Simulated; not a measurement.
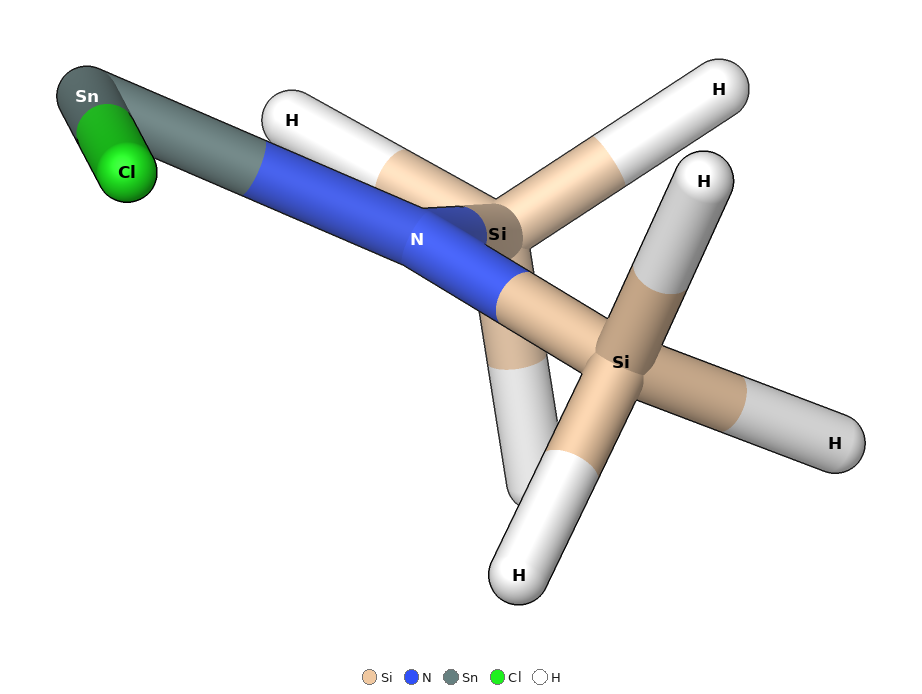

Starting geometry of the run.

Input:

```yaml
crystal:
  periodic: [false, false, false]
  atoms:
    - {symbol: Si, position_ang: [-1.016259, 0.450792, 0.863361]}
    - {symbol: N, position_ang: [0.027322, -0.136181, -0.406261]}
    - {symbol: Si, position_ang: [1.712043, -0.340968, -0.056565]}
    - {symbol: Sn, position_ang: [-0.590328, -0.607038, -2.303958]}
    - {symbol: Cl, position_ang: [-2.875571, -0.056443, -1.909330]}
    - {symbol: H, position_ang: [-0.150602, 0.655400, 2.061858]}
    - {symbol: H, position_ang: [-1.640765, 1.749897, 0.511984]}
    - {symbol: H, position_ang: [-2.071929, -0.531393, 1.212341]}
    - {symbol: H, position_ang: [2.369375, 0.937156, 0.325689]}
    - {symbol: H, position_ang: [2.354322, -0.848009, -1.307030]}
    - {symbol: H, position_ang: [1.947992, -1.330113, 1.028609]}
basis:
  gaussian: {orbitals: def2-SVP}
hamiltonian: {xc: {name: PBE}}
md: {timestep: 1 fs, n_steps: 50, ensemble: nve, temperature: 500, initial_velocities: maxwell_boltzmann, seed: 248}
```

It was started with:

```sh
dft run in.yaml --threads 4 --pin off --events-out ev --progress --plain --max-ram 11315MiB
```

Result (its end):

```
mean field -35673.93458070 eV, -1310.9929151792 hartree, gradient 6.0e-6 eV, S^2 0.000000; 1 other end points of the search recorded, 0 dependent functions left out
the calculation of the forces begins
reference -35673.93462403 eV, -1310.9929167717 hartree; 40, 40 occupied and 84, 84 virtual orbitals, 1398 factors
md step    50: t =    50.00 fs  T =   300.2 K  F+E_penalty+E_count = -35673.93458070 eV  E_kin = 0.349236 eV  conserved = -35673.58534512 eV  (29 SCF iters)
Total energy: -35673.93462403 eV, -1310.9929167717 hartree
Atom 0 at    -1.032070     0.517489     0.904281 Å, force     1.431828    -0.951408     0.542234 eV/Å
Atom 1 at     0.145806    -0.127978    -0.312917 Å, force    -1.373770     0.188948    -0.843671 eV/Å
Atom 2 at     1.831753    -0.432487     0.053976 Å, force    -0.166381    -0.586237     1.011086 eV/Å
Atom 3 at    -0.588654    -0.573596    -2.355702 Å, force    -0.221371     0.274791     1.219146 eV/Å
Atom 4 at    -3.019454    -0.142780    -1.909368 Å, force     0.788021    -0.142017    -0.097471 eV/Å
Atom 5 at    -0.170703     1.264552     1.938604 Å, force    -0.283061    -0.338662    -0.154650 eV/Å
Atom 6 at    -1.926732     1.524217     0.363868 Å, force    -0.659424     0.474574    -0.413220 eV/Å
Atom 7 at    -1.757192    -0.665793     1.580043 Å, force     0.158759     0.587417    -0.238410 eV/Å
Atom 8 at     2.711418     0.754639    -0.187008 Å, force     0.153191     0.098700     0.070335 eV/Å
Atom 9 at     2.268976    -1.579342    -0.790738 Å, force     0.238240    -0.120718    -0.394992 eV/Å
Atom 10 at     2.004441    -0.989800     1.506708 Å, force    -0.066031     0.514612    -0.700388 eV/Å
Dipole moment:     0.364795    -0.092943    -0.378213 e Å
```

The calculation finished and met its thresholds.

The run behind this (11 atoms in its input) needed 65 s on 4 threads of Arm Neoverse V2. The host was shared with other jobs. The program was a development build.
